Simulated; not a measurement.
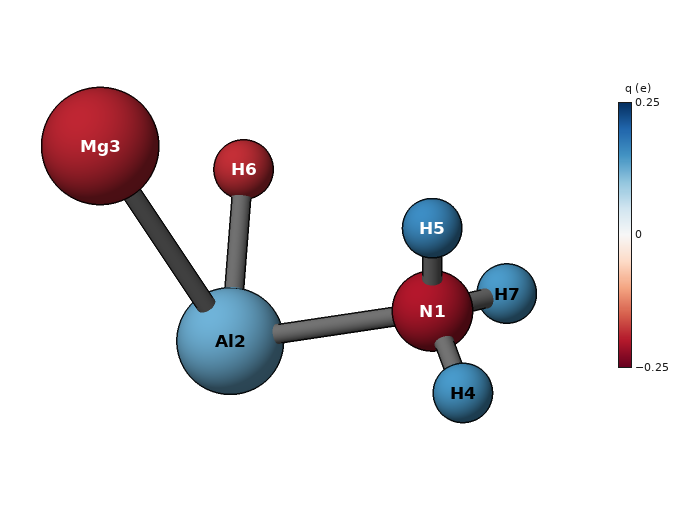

Atoms are coloured by their Mulliken charges. Computed geometry: PBE-D4/def2-SVP optimisation. No frequency run is at hand to confirm it as a minimum. Properties computed with RKS PBE-D4/def2-SVP.

Question: Which atom carries the highest charge (most positive or least negative)?

Answer: H5 (0.16 e).

Question: And the lowest?

Answer: N1 (−0.20 e).

List the Mulliken charges.

| atom | value (e) |
| --- | --- |
| N1 | −0.20 |
| Al2 | 0.12 |
| Mg3 | −0.19 |
| H4 | 0.15 |
| H5 | 0.16 |
| H6 | −0.19 |
| H7 | 0.15 |

Mulliken values depend strongly on the basis set and can even reverse the polarity of a bond.

Time and hardware: the run behind this (7 atoms in its input) needed 27 s of wall time on 2 threads of Arm Neoverse V2. The host was shared with other jobs. The program was a development build.
